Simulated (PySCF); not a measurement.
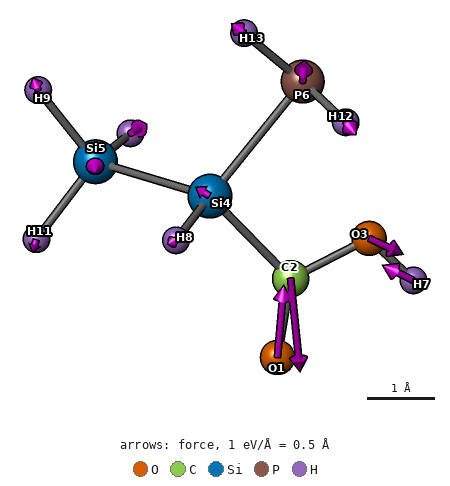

Starting geometry of CH₇O₂PSi₂ with the computed forces as purple arrows. Style: ball-and-stick. Shown from a free direction.

The start comes from GFN2-xTB. Its atoms were then displaced at random by about 0.01 Å.

These are results of PBE0-D3(BJ)/def2-SVP geometry optimisation, gas phase (PySCF 2.14.0, density-fitted response routines), not measurements. 

### What follows when this structure is relaxed?

It isn't relaxed: the largest force vector, on the C atom, is 3.09 eV/Å. The final displacements have little in common with the starting forces (cosine between the two patterns 0.16). The largest move after the best rigid fit is that of an O atom, 0.38 Å. By element the largest moves are O 0.38 Å, H 0.34 Å, P 0.25 Å, C 0.11 Å, Si 0.09 Å. Among the contacts that change: H–Si 1.445 → 1.495 Å, C–Si 1.890 → 1.933 Å, H–P 1.396 → 1.429 Å, C–O 1.232 → 1.203 Å. Among the angles between lasting bonds that change: C–Si–P 100.0° → 108.9°, O–C–Si 128.5° → 123.0°, O–C–Si 109.5° → 114.1°. Over 13 geometry steps the energy falls by 5.68 kcal/mol.

The PBE0-D3(BJ)/def2-SVP geometry optimisation behind this (13 atoms in its input) took 1.7 min of wall time on one thread of Arm Neoverse V2, with a peak memory of 0.52 GiB. The host was shared with other jobs.
